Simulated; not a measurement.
C2H8AlCl

```xyz
12

Al   -0.3207    0.6427    0.1926
H     1.1693    1.1660    0.9202
C    -0.2449    0.6180   -1.7409
Cl   -1.9086    1.4596    1.3145
H     0.9560    0.1415    1.1157
C     0.2850   -1.1820    1.0669
H     0.7122    0.2245   -2.0913
H    -1.0389   -0.0099   -2.1553
H    -0.3695    1.6216   -2.1555
H     0.6807   -1.3548    2.0712
H     0.8358   -1.7971    0.3531
H    -0.7565   -1.5302    1.1090
```

A transition-state structure; geometry: PBE0-D4/def2-TZVP.

Theory: RKS PBE0-D4/def2-TZVPP.

What can the converged electron density and electron localisation function tell about the bonding?

Answer. C–Al (1.94 Å): the density is about 0.74 e/Å³ at the midpoint; the ELF peaks at about 0.95 between the atoms, as expected for a polar covalent bond.
Al–Cl (2.11 Å): the density is about 0.72 e/Å³ at the midpoint; the ELF peaks at about 0.85 in the valence shell of Cl, 0.9 Å from its nucleus, and is about 0.80 at the midpoint.
C–H (1.09 Å): the density is about 1.9 e/Å³ at the midpoint; the ELF climbs to about 1 towards the hydrogen, as it does in any bond to H: an ordinary covalent bond to hydrogen.
Al–H (1.65 Å): ρ is about 0.39 e/Å³ halfway; the ELF climbs to about 1 towards the hydrogen.

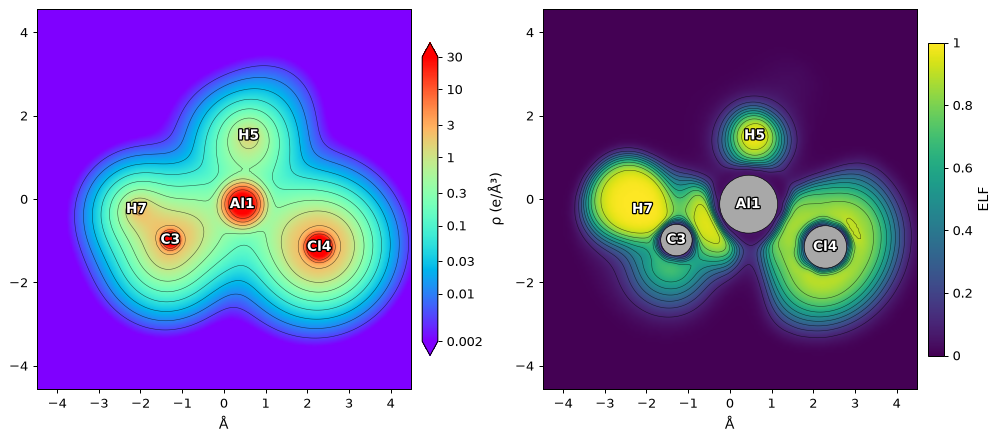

Computed electron density and electron localisation function on the plane of atoms C3, Al1 and Cl4, in this order. Grey discs cover the atomic cores in the ELF map. 

The PBE0-D4/def2-TZVPP run behind this (12 atoms in its input) took 3 s (wall time) on 4 threads of Arm Neoverse V1. Command: `dft run in.yaml --threads 4 --pin off --events-out ev --progress --plain --max-ram 9574MiB`. The host was shared, and the program was a development build.
